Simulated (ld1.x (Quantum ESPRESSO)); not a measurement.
Pseudopotential generation, with input and output: Tl

- system: thallium (Tl, Z = 81), core [Xe] 4f14 5d10, reference valence 6s2 6p0.5 (an ion of charge +0.5), valence charge 3.
- method: RRKJ potential, PBE, scalar-relativistic, made with ld1.x (Quantum ESPRESSO) 7.5

The input:
```
 &input
   title='Tl', zed=81., rel=1, dft='PBE', iswitch=3,
   config='[Xe] 4f14 5d10 6s2 6p0.5 6d-2',
   nld=3, rlderiv=2.25, eminld=-3.0, emaxld=5.0, deld=0.02
 /
 &inputp
   pseudotype=2, tm=.false., lloc=0,
   nlcc=.false.,
   file_pseudopw='Tl.UPF', file_wfcaegen='ae.wfc', file_wfcncgen='nc.wfc', file_beta='beta', file_chi='chi'
 /
3
6P  2  1   0.50   0.00  0.95  0.95  0.0
6D  3  2  -2.00  -0.10  2.00  2.00  0.0
6S  1  0   2.00   0.00  2.05  2.05  0.0
 &test
   configts(1)='6s2 6p0.5'
 /
```

Launched with:
```bash
ld1.x < Tl.in > Tl.out
```

Output:
```
     Program LD1 v.7.5
     --------------------------- All-electron run ----------------------------

     Tl
     scalar relativistic calculation

     atomic number is 81.00
     dft =PBE   lsd =0 sic =0 latt =0  beta=0.20 tr2=1.0E-14
     Exchange-correlation= PBE
                           (   1   4   3   4   0   0   0)
     mesh =1281 r(mesh) = 100.03807 a.u. xmin = -7.00 dx = 0.01250
     1 Ry =  13.60569312 eV, c = 137.03599908

     n l     nl                  e(Ry)          e(Ha)          e(eV)
     1 0     1S 1( 2.00)     -6294.5837     -3147.2918    -85642.1736
     2 0     2S 1( 2.00)     -1120.9270      -560.4635    -15250.9884
     2 1     2P 1( 6.00)      -963.9260      -481.9630    -13114.8816
     3 0     3S 1( 2.00)      -267.7470      -133.8735     -3642.8830
     3 1     3P 1( 6.00)      -222.5711      -111.2856     -3028.2342
     4 0     4S 1( 2.00)       -59.9547       -29.9774      -815.7253
     4 1     4P 1( 6.00)       -45.1503       -22.5752      -614.3012
     3 2     3D 1(10.00)      -175.8273       -87.9137     -2392.2526
     5 0     5S 1( 2.00)        -9.8788        -4.9394      -134.4081
     5 1     5P 1( 6.00)        -5.8439        -2.9219       -79.5096
     4 2     4D 1(10.00)       -27.8140       -13.9070      -378.4284
     4 3     4F 1(14.00)        -8.6310        -4.3155      -117.4312
     5 2     5D 1(10.00)        -1.3886        -0.6943       -18.8931
     6 0     6S 1( 2.00)        -0.9367        -0.4683       -12.7444
     6 1     6P 1( 0.50)        -0.3759        -0.1879        -5.1141

     final scf error:  5.2E-16 reached in  26 iterations

     Etot =  -40491.764317 Ry,  -20245.882159 Ha, -550918.519310 eV

     Ekin =   45624.184376 Ry,   22812.092188 Ha,  620748.651604 eV
     Encl = -100980.582590 Ry,  -50490.291295 Ha,-1373910.818097 eV
     Eh   =   15621.109940 Ry,    7810.554970 Ha,  212536.028085 eV
     Exc  =    -756.476043 Ry,    -378.238022 Ha,  -10292.380902 eV

     normalization and overlap integrals

     s(1S/1S) =  1.000000  <r> =   0.0163  <r2> =    0.0004  r(max) =   0.0100
     s(2S/2S) =  1.000000  <r> =   0.0687  <r2> =    0.0056  r(max) =   0.0582
     s(2P/2P) =  1.000000  <r> =   0.0623  <r2> =    0.0048  r(max) =   0.0482
     s(3S/3S) =  1.000000  <r> =   0.1775  <r2> =    0.0361  r(max) =   0.1642
     s(3P/3P) =  1.000000  <r> =   0.1793  <r2> =    0.0373  r(max) =   0.1642
     s(4S/4S) =  1.000000  <r> =   0.3916  <r2> =    0.1730  r(max) =   0.3699
     s(4P/4P) =  1.000000  <r> =   0.4176  <r2> =    0.1981  r(max) =   0.3889
     s(3D/3D) =  1.000000  <r> =   0.1624  <r2> =    0.0309  r(max) =   0.1327
     s(5S/5S) =  1.000000  <r> =   0.8770  <r2> =    0.8622  r(max) =   0.8030
     s(5P/5P) =  1.000000  <r> =   1.0077  <r2> =    1.1468  r(max) =   0.9099
     s(4D/4D) =  1.000000  <r> =   0.4398  <r2> =    0.2233  r(max) =   0.3938
     s(4F/4F) =  1.000000  <r> =   0.4677  <r2> =    0.2629  r(max) =   0.3563
     s(5D/5D) =  1.000000  <r> =   1.3872  <r2> =    2.2618  r(max) =   1.1113
     s(6S/6S) =  1.000000  <r> =   2.4350  <r2> =    6.7451  r(max) =   2.0504
     s(6P/6P) =  1.000000  <r> =   3.5122  <r2> =   14.3163  r(max) =   2.8026

     ------------------------ End of All-electron run ------------------------

     --------------------- Generating NC pseudopotential ---------------------

      Generating local pot.: lloc=0, matching radius rcloc =   2.0500

      Wfc   6P  rcut= 0.957  Estimated cut-off energy=      201.24 Ry
     l=   1 Node at 0.28098636
      This function has    1 nodes for 0 < r <    0.957

 %%%%%%%%%%%%%%%%%%%%%%%%%%%%%%%%%%%%%%%%%%%%%%%%%%%%%%%%%%%%%%%%%%%%%%%%%%%%%%
     Error in routine compute_phi (1):
     phi has nodes before r_c
 %%%%%%%%%%%%%%%%%%%%%%%%%%%%%%%%%%%%%%%%%%%%%%%%%%%%%%%%%%%%%%%%%%%%%%%%%%%%%%

     stopping ...
```

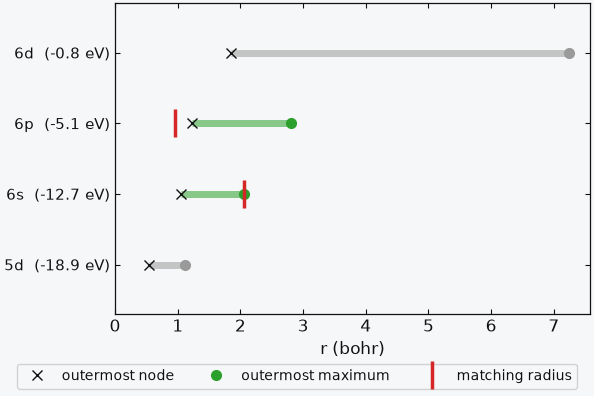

**Figure 1.** Outer shells of the all-electron reference atom: each bar runs from the outermost node (or the nucleus) to the outermost maximum of u(r); the tick is the radius chosen for the pseudo-wave. Shells without a tick have no pseudo-wave of their own. Levels, nodes and maxima are from ld1.x, scalar-relativistic.

- Radii against the shells: 6s: 2.05 bohr, between node and maximum; 6p: 0.95 bohr, inside the outermost node.

Outcome:

```tsv
quantity	value
outcome	ended with an error
hardware	1 CPU thread, shared host
```

Diagnosis:

The generator stopped with the message “compute_phi: phi has nodes before r_c”. In words: the RRKJ expansion in Bessel functions gave a pseudo-wave with a node inside its radius. The 6p radius (0.950 bohr) lies inside the outermost all-electron node (1.226 bohr).

Cost: the run behind this lasted 0.11 s of wall time on one thread (processor not recorded).
